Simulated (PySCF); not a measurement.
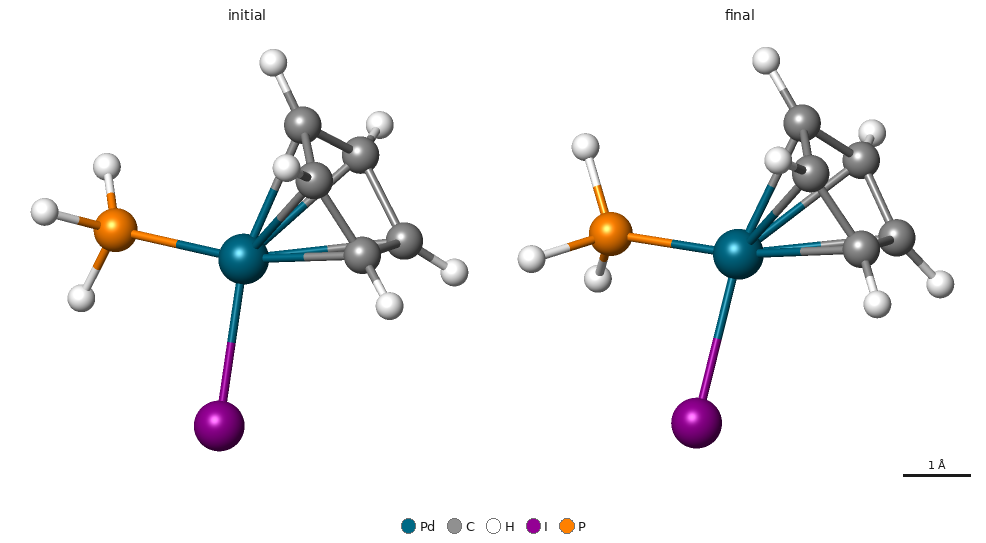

The structure of C$_{5}$H$_{8}$IPPd before (left) and after (right) a relaxation, at one scale.

Style: ball-and-stick. Shown at a tilt.

The start comes from GFN2-xTB. Its atoms were then displaced at random by about 0.03 Å.

The calculation used PySCF 2.14.0, density-fitted response routines, PBE0-D3(BJ)/def2-SVP geometry optimisation, gas phase. 

### Describe what moved and what it gained.

Over 26 geometry steps the energy falls by 32.4 kcal/mol. An H atom moves most after the best rigid fit: 0.72 Å. By element the largest moves are H 0.72 Å, I 0.24 Å, C 0.15 Å, Pd 0.13 Å, P 0.12 Å. Some distances before and after: C–Pd 2.111 → 2.268 Å, C–C 1.533 → 1.386 Å, P–Pd 2.360 → 2.225 Å, H–P 1.302 → 1.424 Å. Bond angles that change, for instance: Pd–C–H 135.0° → 122.8°, C–C–H 134.6° → 125.3°, Pd–C–H 130.1° → 122.0°.

Timing: the PBE0-D3(BJ)/def2-SVP geometry optimisation behind this (16 atoms in its input) took 23 min on one thread of Intel Xeon at 2.5 GHz, with a peak memory of 0.89 GiB. The host was shared with other jobs.
